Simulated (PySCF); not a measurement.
**Run report: C3H6FNSi, excited-state calculation**

C3H6FNSi, computed with TDDFT PBE0/def2-SVPD, vertical, gas phase, core orbitals frozen in the response (PySCF 2.14.0).

The geometry comes from this level: GFN2-xTB, normal-mode sample at 300 K. It belongs to a series of runs on one base structure; here: normal-mode sample 0 at 300 K.

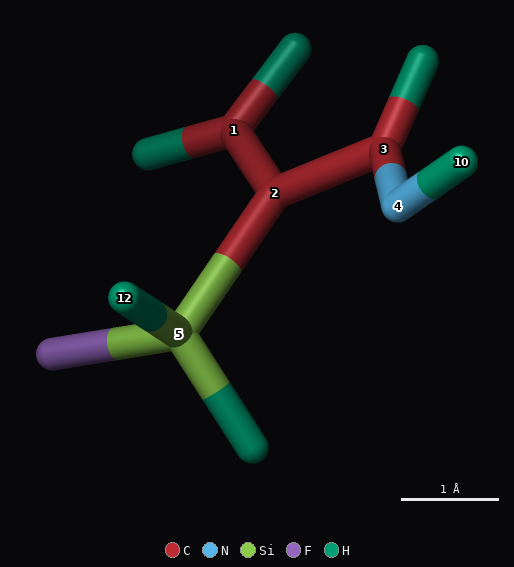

*The structure as given in the input (stick view, seen at a tilt; atoms are numbered from 1 in the order of the input).*

Bond lengths as drawn: C–C 1.32 to 1.44 Å, C–H 1.07 to 1.10 Å, C–N 1.26 Å, C–Si 1.88 Å, F–Si 1.57 Å, H–N 1.05 Å and H–Si 1.40 to 1.48 Å.

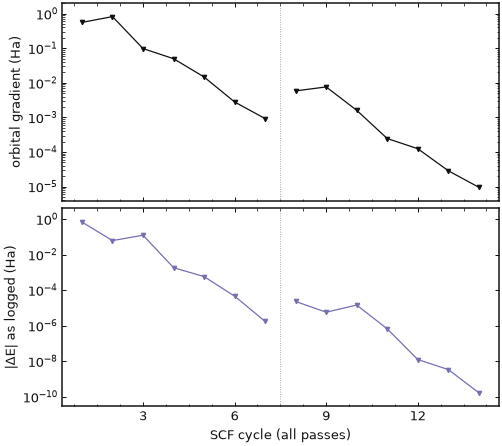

*Convergence of the self-consistent field: orbital gradient and size of the energy change against the SCF cycle. The dotted line marks the change from a coarse to the final integration grid.*

The first 7 cycles use a coarse grid, the final grid takes over at cycle 8, and the field converges after 14 cycles in all.

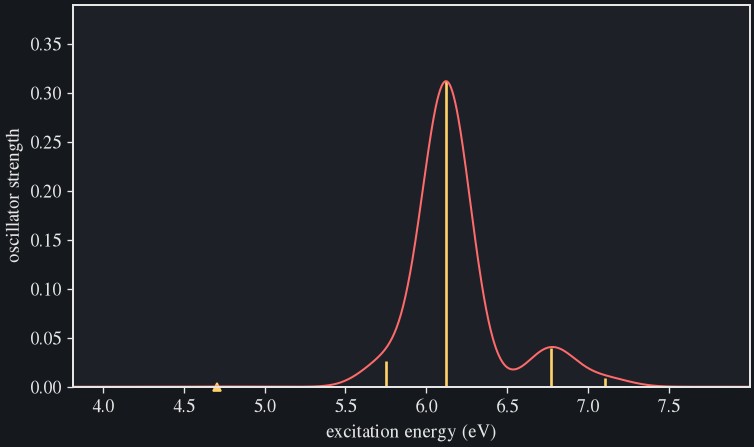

*Computed excitations as sticks (degenerate states added up, dark ones marked on the axis), with a Gaussian envelope of 0.35 eV full width at half maximum, scaled to the tallest.*

Of the 5 states the lowest lies at 4.71 eV (f = 0.000); the strongest line is at 6.12 eV, or 202 nm (f = 0.312).

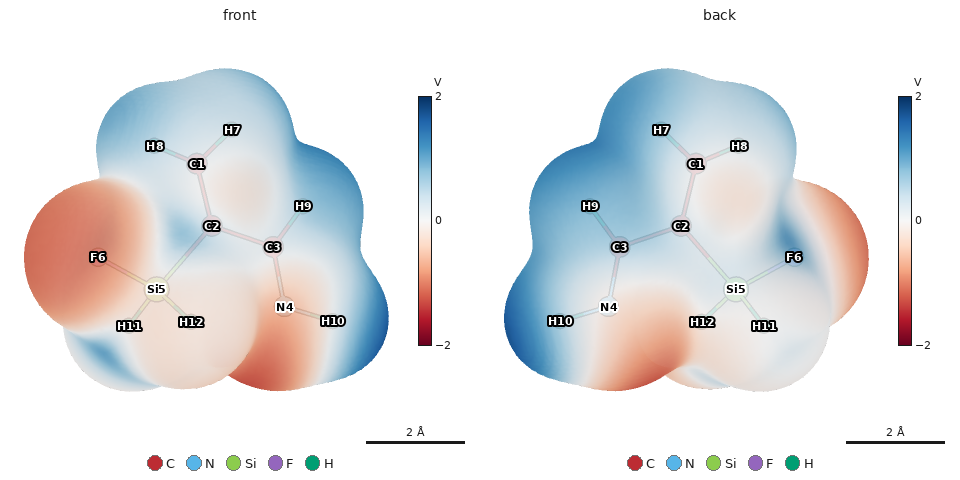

*The molecular electrostatic potential painted on the density surface at 0.002 e/bohr³, seen at a tilt and from behind; red is negative and blue positive.*

A positive charge is drawn to the negative regions and a negative charge to the positive ones.

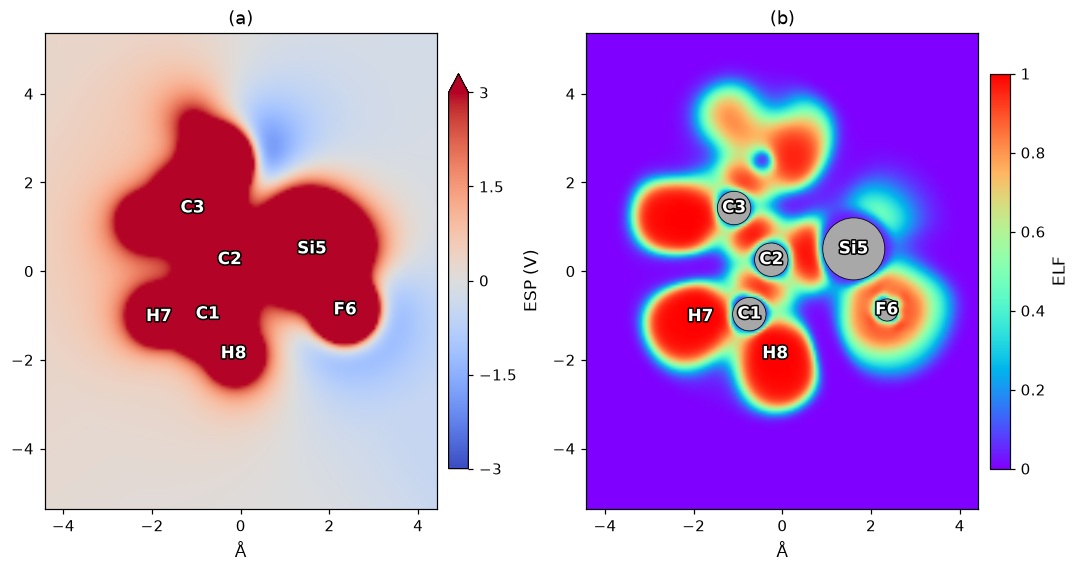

*(a) molecular electrostatic potential; (b) ELF on the plane of atoms C1, C2 and Si5. Grey discs, where drawn, cover atomic cores.*

Atoms in the plane: C, Si, F and H. C–C (1.32 Å): the ELF peaks at about 0.95 between the atoms (a double or triple bond). Si–F (1.57 Å): the ELF peaks at about 0.90 between the atoms. C–Si (1.88 Å): the ELF peaks at about 1 between the atoms (a shared electron pair).

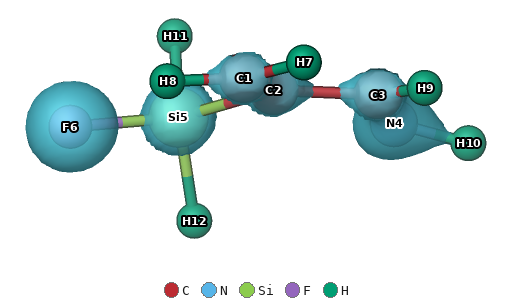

*Isosurface of the electron density at 2 e/Å³ (cyan), seen from the side.*

At this value the surface falls into nine separate pieces. It is pinched off along the Si–F (1.57 Å) and C–Si (1.88 Å) contacts. On the grid the lowest density along these lines, outside the cores, is 2.7 e/Å³ (C–N, 1.26 Å), 2.3 e/Å³ (C–C, 1.32 Å), 0.95 e/Å³ (Si–F, 1.57 Å) and 0.81 e/Å³ (C–Si, 1.88 Å).

The input that produced these results follows, with the program's output.

## Input file
```
{"job": {"kind": "uv", "xc": "PBE0", "basis": "def2-SVPD", "nstates": 5, "ntriplets": 2}, "charge": 0, "multiplicity": 1}
C     -0.821369    -1.500246    -0.299208
C     -0.092068    -0.405485    -0.148483
C      1.350058    -0.428676    -0.222869
N      1.876232     0.711740    -0.284380
Si    -0.943844     1.261386    -0.030008
F     -2.499172     1.116108    -0.197049
H     -0.246792    -2.436105    -0.362537
H     -1.888881    -1.520666    -0.345447
H      1.707862    -1.412732    -0.423036
H      2.891494     0.726632    -0.565516
H     -0.738875     1.789955     1.253959
H     -0.610570     2.047845    -1.238120
```

The first line tells a small driver script what to run in PySCF; the rest is the geometry in Å.

Launched with:
```bash
OMP_NUM_THREADS=1 python <driver script> task.json out
```

## Output
```
coarse grid: 10752 points
cycle   1  E = -561.1814879401  dE =  6.798e-01  |g| = 5.617e-01  |ddm| = 5.357e+00
cycle   2  E = -561.1197591997  dE =  6.173e-02  |g| = 8.252e-01  |ddm| = 1.833e+00
cycle   3  E = -561.2428535409  dE = -1.231e-01  |g| = 9.811e-02  |ddm| = 1.075e+00
cycle   4  E = -561.2447002637  dE = -1.847e-03  |g| = 5.006e-02  |ddm| = 1.943e-01
cycle   5  E = -561.2452777393  dE = -5.775e-04  |g| = 1.481e-02  |ddm| = 9.665e-02
cycle   6  E = -561.2453235689  dE = -4.583e-05  |g| = 2.804e-03  |ddm| = 2.244e-02
cycle   7  E = -561.2453252928  dE = -1.724e-06  |g| = 9.258e-04  |ddm| = 4.706e-03
final grid: 100384 points
cycle   8  E = -561.3141073497  dE = -2.294e-05  |g| = 5.858e-03  |ddm| = 1.067e-01
cycle   9  E = -561.3141016418  dE =  5.708e-06  |g| = 7.631e-03  |ddm| = 2.066e-02
cycle  10  E = -561.3141161017  dE = -1.446e-05  |g| = 1.610e-03  |ddm| = 1.291e-02
cycle  11  E = -561.3141167592  dE = -6.574e-07  |g| = 2.451e-04  |ddm| = 2.386e-03
cycle  12  E = -561.3141167715  dE = -1.236e-08  |g| = 1.247e-04  |ddm| = 5.902e-04
cycle  13  E = -561.3141167749  dE = -3.372e-09  |g| = 2.870e-05  |ddm| = 1.802e-04
cycle  14  E = -561.3141167751  dE = -1.671e-10  |g| = 9.548e-06  |ddm| = 5.346e-05
converged SCF energy = -561.3141167751

Static polarisability (au): isotropic 69.495, principal 49.592 71.113 87.782

Singlet excitations
state   eV       nm        f      main configurations
  1   4.7054    263.5   0.00027   H-1->L 0.64, H->L 0.33
  2   5.7505    215.6   0.02605   H-2->L 0.84
  3   6.1233    202.5   0.31173   H->L 0.52, H-1->L 0.24, H-2->L 0.13
  4   6.7741    183.0   0.04000   H-3->L 0.93
  5   7.1078    174.4   0.00853   H->L+2 0.44, H-1->L+2 0.44

Triplet excitations (Tamm-Dancoff, eV): 3.5290 4.0525
```

## Results in brief

```json
{"quantity": "outcome", "value": "converged"}
{"quantity": "total energy", "value": "−561.314117 hartree"}
{"quantity": "HOMO", "value": "−7.97 eV"}
{"quantity": "LUMO", "value": "−1.60 eV"}
{"quantity": "dipole moment", "value": "2.98 D"}
{"quantity": "mean polarisability", "value": "69.50 a.u."}
{"quantity": "lowest singlet excitation", "value": "4.71 eV"}
{"quantity": "hardware", "value": "1 CPU thread, shared host"}
{"quantity": "wall time", "value": "38 s"}
{"quantity": "peak memory", "value": "0.73 GiB"}
```

Hardware used: one thread of Arm Neoverse N1. The machine was shared with other jobs.
